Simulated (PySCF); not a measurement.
# Geometry relaxation, with input and output: CH₄AlBrCl (charge −1) (part 1 of 2)

System: CH₄AlBrCl, charge −1, SMILES [CH3][AlH-]([Cl])[Br].
Method: HF/ANO-RCC-VDZ, RHF, sfX2C (PySCF 2.14.0).

The run did not end well. The geometry comes from this level: GFN2-xTB. Figures and captions count atoms from 1; the log counts them from 0 in places.

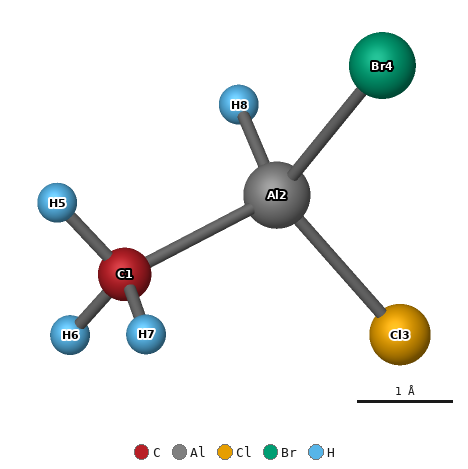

**Figure 1.** The starting structure (ball-and-stick view, seen at a tilt; atoms are numbered from 1 in the order of the input). Sticks mark near contacts. Bond lengths as drawn: Al–Br 2.33 Å, Al–C 2.03 Å, Al–Cl 2.10 Å, Al–H 1.58 Å and C–H 1.10 Å.

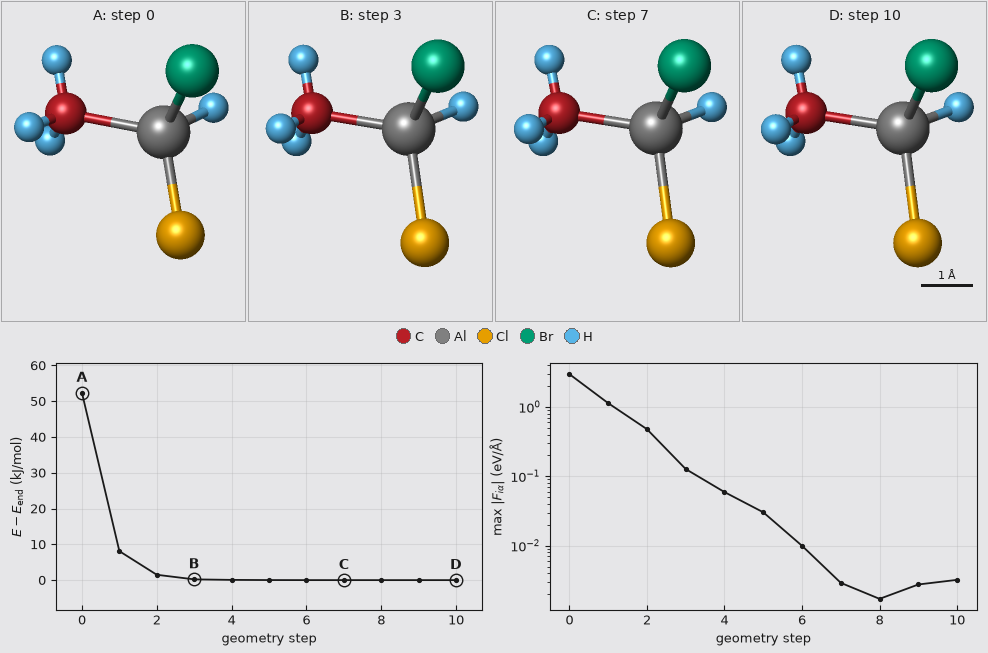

**Figure 2.** Frames of the relaxation (ball-and-stick view, seen at a tilt) above the curves, on which the letters mark them (steps are counted from 0).

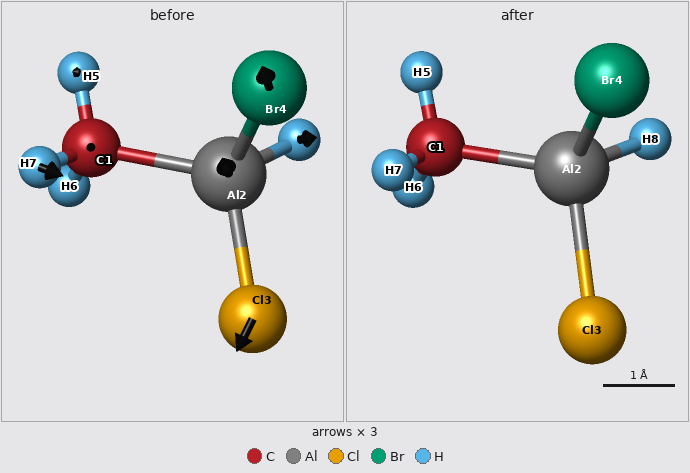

**Figure 3.** Before (left) and after (right) the relaxation, at one scale (ball-and-stick view, seen at a tilt). The black arrows give the displacements, magnified 3 times. The run was cut off at its time limit before the relaxation converged, so the last structure is only a point on the way. After 10 geometry steps the energy has fallen by 52.3 kJ/mol. Largest force component: 3 eV/Å at the start, 0.0032 eV/Å at the end. The atom that moves furthest after the best rigid fit is Cl3 (0.18 Å). By element the largest moves are Cl 0.18 Å, Br 0.16 Å, Al 0.14 Å, H 0.13 Å, C 0.03 Å. Distances before and after: Al2–Cl3 2.102 → 2.343 Å, Al2–Br4 2.325 → 2.523 Å, C1–Al2 2.031 → 1.983 Å, Al2–H8 1.578 → 1.600 Å. Among the angles that change: C1–Al2–H8 113.1° → 120.9°, Al2–C1–H7 115.9° → 110.7°, C1–Al2–Cl3 111.5° → 107.7°. (Atoms are counted from 1 in the order of the input.)

The input and output of the run follow.

### Input (job.py)
```python
from pyscf import gto, scf
from pyscf.geomopt.geometric_solver import kernel as optimise

molecule = gto.Mole()
molecule.atom = '''
C   -0.138500   1.109810  -0.088080
Al   0.084630  -0.888940   0.197410
Cl   2.069380  -1.379210   0.684890
Br  -0.581780  -1.993220  -1.737230
H   -1.180590   1.385850  -0.295020
H    0.142300   1.678770   0.808470
H    0.449980   1.546600  -0.908270
H   -0.845420  -1.459650   1.337840
'''
molecule.charge = -1
molecule.verbose = 3
molecule.spin = 0
molecule.max_memory = 1860
molecule.basis = 'ano-rcc-vdz'
molecule.build()

hf = scf.RHF(molecule)
hf = hf.sfx2c1e()
hf.conv_tol = 1e-10
converged, mol_eq = optimise(hf, maxsteps=60, convergence_set='GAU_TIGHT')
print('converged:', converged)
print(mol_eq.tostring())

hf.reset(mol_eq)
molecule = mol_eq
hf.kernel()
if not hf.converged:
    hf = hf.newton().run(hf.mo_coeff, hf.mo_occ)
energy = hf.e_tot
print('E(%s) = %.9f' % ('HF', energy))
```

Run as:
```bash
OMP_NUM_THREADS=1 python job.py
```

### The program's output
```
#|     Arguments passed to driver run_optimizer():      |#
convergence_set           GAU_TIGHT
customengine              <pyscf.geomopt.geometric_solver.PySCFEngine object>
maxiter                   60
----------------------------------------------------------
Custom engine selected.
Bonds will be generated from interatomic distances less than 1.20 times sum of covalent radii
24 internal coordinates being used (instead of 24 Cartesians)
Internal coordinate system (atoms numbered from 1):
Distance 1-2
Distance 1-5
Distance 1-6
Distance 1-7
Distance 2-3
Distance 2-4
Distance 2-8
Angle 2-1-5
Angle 2-1-6
Angle 2-1-7
Angle 5-1-6
Angle 5-1-7
Angle 6-1-7
Angle 1-2-3
Angle 1-2-4
Angle 1-2-8
Angle 3-2-4
Angle 3-2-8
Angle 4-2-8
Dihedral 5-1-2-3
Dihedral 5-1-2-4
Dihedral 5-1-2-8
Dihedral 6-1-2-3
Dihedral 6-1-2-4
Dihedral 6-1-2-8
Dihedral 7-1-2-3
Dihedral 7-1-2-4
Dihedral 7-1-2-8
Translation-X 1-8
Translation-Y 1-8
Translation-Z 1-8
Rotation-A 1-8
Rotation-B 1-8
Rotation-C 1-8
<class 'geometric.internal.Distance'> : 7
<class 'geometric.internal.Angle'> : 12
<class 'geometric.internal.Dihedral'> : 9
<class 'geometric.internal.TranslationX'> : 1
<class 'geometric.internal.TranslationY'> : 1
<class 'geometric.internal.TranslationZ'> : 1
<class 'geometric.internal.RotationA'> : 1
<class 'geometric.internal.RotationB'> : 1
<class 'geometric.internal.RotationC'> : 1
> ===== Optimization Info: ====
> Job type: Energy minimization
> Maximum number of optimization cycles: 60
> Initial / maximum trust radius (Angstrom): 0.100 / 0.300
> Convergence Criteria:
> Will converge when all 5 criteria are reached:
>  |Delta-E| < 1.00e-06
>  RMS-Grad  < 1.00e-05
>  Max-Grad  < 1.50e-05
>  RMS-Disp  < 4.00e-05
>  Max-Disp  < 6.00e-05
> === End Optimization Info ===

Geometry optimization cycle 1
Cartesian coordinates (Angstrom)
 Atom        New coordinates             dX        dY        dZ
   C  -0.138500   1.109810  -0.088080    0.000000  0.000000  0.000000
  Al   0.084630  -0.888940   0.197410    0.000000  0.000000  0.000000
  Cl   2.069380  -1.379210   0.684890    0.000000  0.000000  0.000000
  Br  -0.581780  -1.993220  -1.737230    0.000000  0.000000  0.000000
   H  -1.180590   1.385850  -0.295020    0.000000  0.000000  0.000000
   H   0.142300   1.678770   0.808470    0.000000 -0.000000  0.000000
   H   0.449980   1.546600  -0.908270    0.000000  0.000000  0.000000
   H  -0.845420  -1.459650   1.337840    0.000000  0.000000  0.000000

WARN: Mole.unit (angstrom) is changed to Bohr

converged SCF energy = -3348.08213803333
--------------- sfX2C1eRHF_Scanner gradients ---------------
         x                y                z
0 C    -0.0013271058    -0.0069075521     0.0010819522
1 Al     0.0457471352    -0.0440811694    -0.0102743197
2 Cl    -0.0577243138     0.0130304006    -0.0124050166
3 Br     0.0092247662     0.0173108530     0.0320020477
4 H    -0.0001062633     0.0058673338    -0.0002070391
5 H    -0.0010478099     0.0045490224    -0.0012156859
6 H    -0.0003975817     0.0070682893    -0.0013048483
7 H     0.0056311731     0.0031628223    -0.0076770903
----------------------------------------------
cycle 1: E = -3348.08213803  dE = -3348.08  norm(grad) = 0.0972987
Step    0 : Gradient = 3.440e-02/6.435e-02 (rms/max) Energy = -3348.0821380333
Hessian Eigenvalues: 2.30000e-02 5.00000e-02 5.00000e-02 ... 3.36919e-01 3.38656e-01 3.39363e-01

Geometry optimization cycle 2
Cartesian coordinates (Angstrom)
 Atom        New coordinates             dX        dY        dZ
   C  -0.141639   1.110566  -0.078674   -0.003139  0.000756  0.009406
  Al   0.053898  -0.847354   0.217072   -0.030732  0.041586  0.019662
  Cl   2.171831  -1.342473   0.704332    0.102451  0.036737  0.019442
  Br  -0.620821  -2.007089  -1.855700   -0.039041 -0.013869 -0.118470
   H  -1.186041   1.360583  -0.293534   -0.005451 -0.025267  0.001486
   H   0.151820   1.663210   0.821921    0.009520 -0.015560  0.013451
   H   0.464403   1.489059  -0.907510    0.014423 -0.057541  0.000760
   H  -0.893453  -1.426492   1.392103   -0.048033  0.033158  0.054263
converged SCF energy = -3348.098984909
--------------- sfX2C1eRHF_Scanner gradients ---------------
         x                y                z
0 C    -0.0011360793    -0.0043953342     0.0014314701
1 Al     0.0220392652    -0.0111699245    -0.0057060742
2 Cl    -0.0194324045     0.0049713577    -0.0033756282
3 Br     0.0009581404     0.0037337766     0.0062545951
4 H    -0.0011152173     0.0014441766    -0.0002161131
5 H     0.0002235025     0.0018206634     0.0010322716
6 H     0.0004252697     0.0019618912    -0.0010081846
7 H    -0.0019624766     0.0016333931     0.0015876633
----------------------------------------------
cycle 2: E = -3348.09898491  dE = -0.0168469  norm(grad) = 0.0339899
Step    1 : Displace = 7.262e-02/1.255e-01 (rms/max) Trust = 1.000e-01 (=) Grad = 1.202e-02/2.536e-02 (rms/max) E (change) = -3348.0989849090 (-1.685e-02) Quality = 1.209
Hessian Eigenvalues: 2.29996e-02 5.00000e-02 5.00000e-02 ... 3.36761e-01 3.38773e-01 3.39362e-01

Geometry optimization cycle 3
Cartesian coordinates (Angstrom)
 Atom        New coordinates             dX        dY        dZ
   C  -0.145911   1.123506  -0.077673   -0.004273  0.012941  0.001001
  Al   0.022605  -0.827132   0.242343   -0.031293  0.020221  0.025271
  Cl   2.207775  -1.341800   0.706235    0.035943  0.000674  0.001903
  Br  -0.626696  -2.007430  -1.879311   -0.005876 -0.000341 -0.023612
   H  -1.185472   1.372532  -0.301009    0.000569  0.011949 -0.007474
   H   0.153823   1.674604   0.816999    0.002002  0.011394 -0.004922
   H   0.471319   1.464977  -0.909302    0.006916 -0.024082 -0.001792
   H  -0.897442  -1.459248   1.401728   -0.003989 -0.032756  0.009625
converged SCF energy = -3348.10149770042
--------------- sfX2C1eRHF_Scanner gradients ---------------
         x                y                z
0 C    -0.0006148122     0.0000573630     0.0001333701
1 Al     0.0092896259    -0.0027420271    -0.0013070340
2 Cl    -0.0071513076     0.0017025034    -0.0012793947
3 Br     0.0000062091     0.0007350993     0.0012054687
4 H     0.0001194715    -0.0004166392     0.0001553861
5 H     0.0000073265    -0.0004892208     0.0000265535
6 H    -0.0001979904     0.0004467643     0.0000789280
7 H    -0.0014585228     0.0007061571     0.0009867224
----------------------------------------------
cycle 3: E = -3348.1014977  dE = -0.00251279  norm(grad) = 0.0125654
Step    2 : Displace = 2.800e-02/4.513e-02 (rms/max) Trust = 1.414e-01 (+) Grad = 4.443e-03/9.774e-03 (rms/max) E (change) = -3348.1014977004 (-2.513e-03) Quality = 1.323
Hessian Eigenvalues: 2.29957e-02 5.00000e-02 5.00000e-02 ... 3.37061e-01 3.39019e-01 3.40504e-01

Geometry optimization cycle 4
Cartesian coordinates (Angstrom)
 Atom        New coordinates             dX        dY        dZ
   C  -0.149813   1.130189  -0.075729   -0.003902  0.006683  0.001945
  Al  -0.000147  -0.820091   0.257926   -0.022752  0.007041  0.015583
  Cl   2.225485  -1.338972   0.707663    0.017710  0.002828  0.001428
  Br  -0.629532  -2.005149  -1.888667   -0.002836  0.002281 -0.009356
   H  -1.184545   1.390852  -0.308191    0.000927  0.018319 -0.007182
   H   0.155178   1.690009   0.811590    0.001355  0.015405 -0.005409
   H   0.476899   1.445215  -0.909861    0.005580 -0.019763 -0.000559
   H  -0.893524  -1.492042   1.405278    0.003918 -0.032794  0.003551
converged SCF energy = -3348.10198696928
--------------- sfX2C1eRHF_Scanner gradients ---------------
         x                y                z
0 C     0.0000631792     0.0008953116    -0.0006813167
1 Al     0.0024724116    -0.0001218637     0.0011712473
2 Cl    -0.0015672491     0.0001332726    -0.0004603545
3 Br    -0.0001562270    -0.0004525866    -0.0006661329
4 H    -0.0000470608    -0.0004965797     0.0001747981
5 H    -0.0000031844    -0.0004096377     0.0001819686
6 H    -0.0002667020     0.0001240345     0.0002260036
7 H    -0.0004951676     0.0003280490     0.0000537865
----------------------------------------------
cycle 4: E = -3348.10198697  dE = -0.000489269  norm(grad) = 0.00361964
Step    3 : Displace = 2.085e-02/3.293e-02 (rms/max) Trust = 2.000e-01 (+) Grad = 1.280e-03/2.739e-03 (rms/max) E (change) = -3348.1019869693 (-4.893e-04) Quality = 1.194
Hessian Eigenvalues: 2.29769e-02 5.00000e-02 5.00000e-02 ... 3.37127e-01 3.39018e-01 3.40340e-01

Geometry optimization cycle 5
Cartesian coordinates (Angstrom)
 Atom        New coordinates             dX        dY        dZ
   C  -0.151728   1.129948  -0.074422   -0.001914 -0.000242  0.001307
  Al  -0.009192  -0.819364   0.261622   -0.009046  0.000728  0.003696
  Cl   2.229789  -1.331803   0.709284    0.004304  0.007168  0.001620
  Br  -0.632048  -1.999487  -1.889793   -0.002516  0.005662 -0.001126
   H  -1.182973   1.400011  -0.312149    0.001571  0.009160 -0.003959
   H   0.156349   1.694991   0.808500    0.001171  0.004982 -0.003090
   H   0.480109   1.433375  -0.909466    0.003210 -0.011840  0.000395
   H  -0.890306  -1.507661   1.406435    0.003218 -0.015619  0.001156
converged SCF energy = -3348.10204228765
--------------- sfX2C1eRHF_Scanner gradients ---------------
         x                y                z
0 C     0.0001489159     0.0002762258    -0.0004420717
1 Al     0.0006100050     0.0005501256     0.0011511850
2 Cl    -0.0001839595    -0.0001870055    -0.0002066674
3 Br    -0.0001030948    -0.0004792934    -0.0007231509
4 H    -0.0000869925    -0.0002457348     0.0001304029
5 H    -0.0000345411    -0.0001522913     0.0001072699
6 H    -0.0001525482     0.0000910792     0.0001038639
7 H    -0.0001977849     0.0001468944    -0.0001208318
----------------------------------------------
cycle 5: E = -3348.10204229  dE = -5.53184e-05  norm(grad) = 0.00184586
Step    4 : Displace = 9.730e-03/1.577e-02 (rms/max) Trust = 2.828e-01 (+) Grad = 6.526e-04/1.414e-03 (rms/max) E (change) = -3348.1020422876 (-5.532e-05) Quality = 1.325
Hessian Eigenvalues: 2.27976e-02 4.31793e-02 5.00000e-02 ... 3.36647e-01 3.39018e-01 3.40426e-01

Geometry optimization cycle 6
Cartesian coordinates (Angstrom)
 Atom        New coordinates             dX        dY        dZ
   C  -0.153020   1.128786  -0.073629   -0.001292 -0.001162  0.000793
  Al  -0.014649  -0.820589   0.262045   -0.005457 -0.001225  0.000423
  Cl   2.230757  -1.323318   0.711196    0.000968  0.008486  0.001913
  Br  -0.634982  -1.994033  -1.889085   -0.002934  0.005454  0.000708
   H  -1.181299   1.406524  -0.315455    0.001674  0.006512 -0.003306
   H   0.157636   1.696526   0.806635    0.001287  0.001535 -0.001865
   H   0.482861   1.424679  -0.908790    0.002751 -0.008696  0.000676
   H  -0.887303  -1.518564   1.407092    0.003002 -0.010903  0.000657
converged SCF energy = -3348.10206127904
--------------- sfX2C1eRHF_Scanner gradients ---------------
         x                y                z
0 C     0.0000814053    -0.0001338077    -0.0001308927
1 Al    -0.0000988874     0.0004935585     0.0005887293
2 Cl     0.0002493732    -0.0002030183    -0.0000527559
3 Br    -0.0000261897    -0.0002501349    -0.0003864308
4 H    -0.0000605530    -0.0000318003     0.0000576468
5 H    -0.0000217195     0.0000441876     0.0000154206
6 H    -0.0000603678     0.0000665424     0.0000057216
7 H    -0.0000630610     0.0000144726    -0.0000974389
----------------------------------------------
cycle 6: E = -3348.10206128  dE = -1.89914e-05  norm(grad) = 0.000996425
Step    5 : Displace = 7.296e-03/1.113e-02 (rms/max) Trust = 3.000e-01 (+) Grad = 3.523e-04/7.746e-04 (rms/max) E (change) = -3348.1020612790 (-1.899e-05) Quality = 1.301
Hessian Eigenvalues: 2.21398e-02 3.81033e-02 5.00000e-02 ... 3.36758e-01 3.39019e-01 3.40662e-01
```

The PySCF run behind this (8 atoms in its input) was stopped at its time limit after 6.9 min of wall time on one thread of AMD EPYC 9R45 (Zen 5). The host was shared, so the time is rough.
